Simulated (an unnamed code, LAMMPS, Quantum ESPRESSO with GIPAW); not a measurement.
# Separating shift and quadrupolar coupling in 27Al MQMAS of a model aluminate glass

The model is an aluminate glass of 32 atoms, Al8Ba3Ca3O18, relaxed by DFT; shifts by GIPAW (PBE, against aqueous Al3+), field gradients by PAW. The triple-quantum MAS spectrum is simulated at 14.1 T (156.6 MHz, spin 5/2), sheared, with both axes in ppm so that δ_F1 = δ_iso − (10/17) δ_QIS and the centre of gravity δ_F2 = δ_iso + δ_QIS.

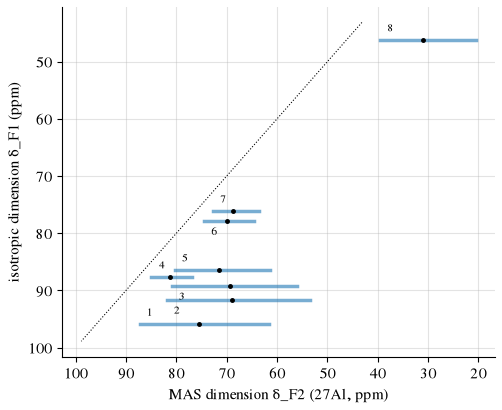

Each bar is the ridge of one atom, or of like atoms, drawn over its width; the dot is its centre of gravity, and the dotted line is δ_F1 = δ_F2.

```tsv
ridge	atoms	δ_F1 (ppm)	δ_F2 (ppm)
1	1	95.87	75.46
2	1	91.60	68.90
3	1	89.18	69.25
4	1	87.60	81.20
5	1	86.37	71.55
6	1	77.86	69.87
7	1	76.07	68.80
8	1	46.15	31.01
```

**Question.** Find δ_iso and P_Q for each ridge.

δ_iso = (17 δ_F1 + 10 δ_F2) / 27 and δ_QIS = (17/27)(δ_F2 − δ_F1) = −6000 (P_Q/ν0)² ppm, with P_Q = |C_Q| (1 + η²/3)^½.

```tsv
ridge	δ_iso (ppm)	P_Q (MHz)	surroundings in the model	mean bond (Å)	bridge angle (°)
1	88.3	7.25	Al[4]	1.773	143
2	83.2	7.64	Al[4]	1.790	126
3	81.8	7.16	Al[4]	1.774	127
4	85.2	4.06	Al[4]	1.768	139
5	80.9	6.17	Al[4]	1.783	122
6	74.9	4.53	Al[4]	1.813	130
7	73.4	4.33	Al[4]	1.772	161
8	40.5	6.24	Al[5]	1.894	141
```

The last columns come from the model and can't be read from the spectrum alone. By surroundings the 27Al shifts are Al[4]: 73.4 to 88.3; Al[5]: 40.5 ppm. The shares of structural units belong to this one small cell, cooled at 50 K/ps, and are not those of a real glass; strain and the lack of motion tend to raise C_Q of tetrahedral and modifier sites. Non-bridging oxygen on aluminium is rare in real glasses unless modifiers are in large excess, and a fast quench makes more of it. In tests on four oxide crystals this set-up gave field gradients 4 to 9 % above those of a second PAW code at oxygen, and 6 % below at Al in corundum. Spin-orbit coupling is missing, which matters for the heavy atoms and their light neighbours. The k mesh (2×2×2, shifted) is coarse and was not converged for this cell. The reference line of 27Al has a scatter of 4.0 ppm.

Wall times in the study that this comes from, which may hold more runs than are used here (PBE, Ba3Ca3Al8O18, 32 atoms, k-mesh 2×2×2), on shared hosts:

| program | run | cutoff | hardware | wall time |
| --- | --- | --- | --- | --- |
| unnamed code | SCF and fields at the nuclei | 420 eV | 4 threads of Arm Neoverse V2 | 14 s |

Each time is that of one step. Some steps read the files of earlier runs, which need not all be listed here.

[Logs are printed without paths, hosts, clocks, repeated set-up lines and the standing remarks that a program may print on its own settings, such as how far it seeks lower states.]

[Hosts, paths, dates, database ids (printed as entryN), source tags and the programs' standing remarks are cut or masked in the printed files.]

[Where a shifted k mesh is named, it is that of the shielding runs; field gradients and relaxations by the unnamed code can have run on the unshifted mesh.]

[This study's Quantum ESPRESSO runs used a patched development version (8.0dev).]
